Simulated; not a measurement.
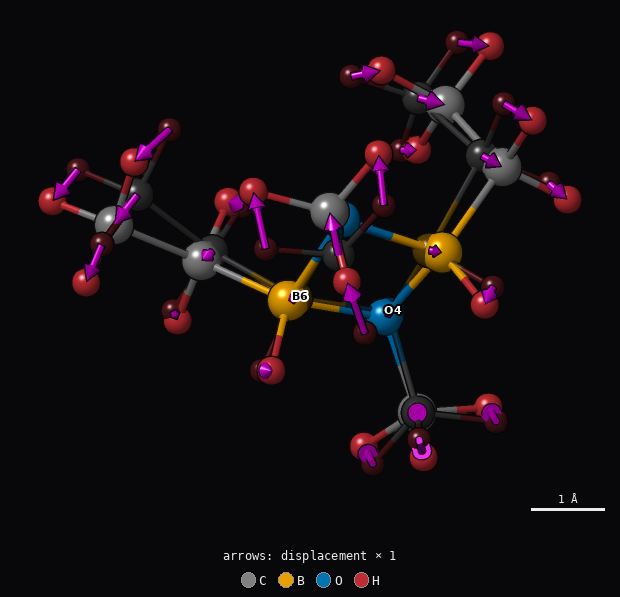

A relaxation of C$_{6}$H$_{18}$B$_{2}$O$_{2}$ (coarse preliminary run). The starting structure is drawn faded, the final one solid; purple arrows show the displacements, at their true length. The two geometries are superimposed by the best rigid fit.

The picture is a ball-and-stick view, seen at a tilt.

The start comes from a force field.

Theory: RKS PBE-D4/def2-SVP. (force threshold 0.03 eV/Å; at most 200 steps)

Q: Atoms of which element are displaced furthest, and by how much?

A: Hydrogen: up to 0.84 Å, against 0.61 Å for carbon.

Q: What happened in the run?

A: An H atom moves most after the best rigid fit: 0.84 Å. By element the largest moves are H 0.84 Å, C 0.61 Å, B 0.19 Å, O 0.10 Å. Some distances before and after: B–O 1.420 → 1.569 Å, C–H 0.996 → 1.110 Å, B–O 1.478 → 1.569 Å, B–C 1.652 → 1.592 Å. Among the angles between lasting bonds that change: C–O–B 106.3° → 120.7°, C–B–H 105.2° → 117.9°, B–O–C 109.8° → 120.6°. The energy falls by 184.6 kJ/mol in 10 accepted moves (11 points after the start). Largest force component: 6.5 eV/Å at the start, 0.013 eV/Å at the end. The line search rejected the trial step at point 3 of the run, counted from 0.

Timing: the run behind this (28 atoms in its input) took 27 s on one NVIDIA H100 GPU, with 4 threads (processor not recorded). The GPU was shared, and the program was a development build.
